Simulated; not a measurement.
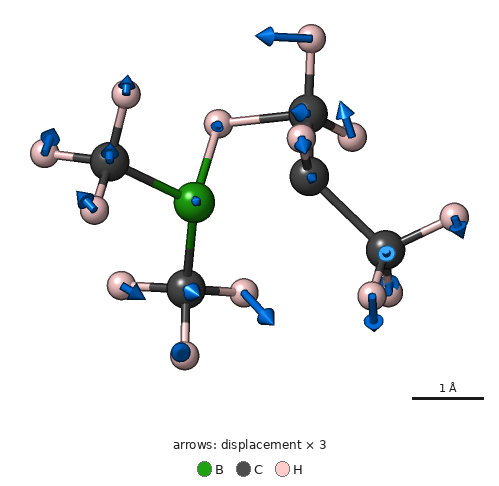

A constrained relaxation of C$_{5}$H$_{13}$B. The starting structure is drawn; blue arrows show the displacements, 3 times their true length. The two geometries are superimposed by the best rigid fit.

Style: ball-and-stick. Shown at a tilt.

The reaction that was planned forms B1–H5 and breaks B1–C2, C4–H5 (atoms numbered from 1 in input order).

These are results of an electronic-structure code, RKS PBE0-D4/def2-SVP, not measurements.

Input
```yaml
crystal:
  periodic: [false, false, false]
  atoms:
    - {symbol: B, position_ang: [-0.384500, -0.436600, -0.504700]}
    - {symbol: C, position_ang: [-0.006600, 0.629000, 0.953400]}
    - {symbol: C, position_ang: [1.281300, 0.482200, 1.725500]}
    - {symbol: C, position_ang: [-0.039800, 1.604600, -0.177900]}
    - {symbol: H, position_ang: [-0.461900, 0.867900, -1.276800]}
    - {symbol: C, position_ang: [0.817400, -1.158300, -1.263200]}
    - {symbol: C, position_ang: [-1.884100, -0.967600, -0.479200]}
    - {symbol: H, position_ang: [-0.862900, 0.715800, 1.613500]}
    - {symbol: H, position_ang: [1.492300, 1.382700, 2.307500]}
    - {symbol: H, position_ang: [2.121500, 0.294000, 1.063000]}
    - {symbol: H, position_ang: [1.200300, -0.352200, 2.420100]}
    - {symbol: H, position_ang: [-0.785700, 2.388200, -0.149800]}
    - {symbol: H, position_ang: [0.931900, 1.958700, -0.496400]}
    - {symbol: H, position_ang: [1.176000, -2.022100, -0.707900]}
    - {symbol: H, position_ang: [1.674400, -0.508500, -1.422900]}
    - {symbol: H, position_ang: [0.507800, -1.523900, -2.242600]}
    - {symbol: H, position_ang: [-2.251900, -1.289700, -1.451900]}
    - {symbol: H, position_ang: [-2.582600, -0.231900, -0.090100]}
    - {symbol: H, position_ang: [-1.943000, -1.832400, 0.180300]}
basis:
  gaussian: {orbitals: def2-SVP}
hamiltonian: {xc: pbe0, dispersion: d4}
relax: {f_tol: 0.04, max_steps: 150, escape_saddle: false, constraints: [{distance: [0, 4]}, {distance: [0, 1]}, {distance: [3, 4]}]}
```

Run as
```bash
dft run in.yaml --threads 2 --pin off --events-out ev --progress --plain --max-ram 31744MiB --backend cpu
```

Q: Atoms of which element are displaced furthest, and by how much?

A: Hydrogen: up to 0.30 Å, against 0.13 Å for carbon.

Q: What happened in the run?

A: Over 6 geometry steps the energy falls by 4.03 kcal/mol. Largest force component left free by the constraints: 1.3 eV/Å at the start, 0.0074 eV/Å at the end. The atom that moves furthest after the best rigid fit is H12 (0.30 Å). Largest moves by element: H 0.30 Å, C 0.13 Å, B 0.04 Å. Near-neighbour distances that change, for instance: C2–C4 1.494 → 1.477 Å, C3–H10 1.086 → 1.101 Å, C2–H8 1.085 → 1.096 Å, B1–C6 1.594 → 1.588 Å. Bond angles that change, for instance: C2–C4–H5 105.0° → 111.6°, H5–C4–H13 102.3° → 96.8°, H5–C4–H12 101.3° → 97.0°. The run took about 70 core-seconds on a shared host.

Hardware used: 2 threads of AMD EPYC 7R13. The machine was shared with other jobs. The program was a development build.
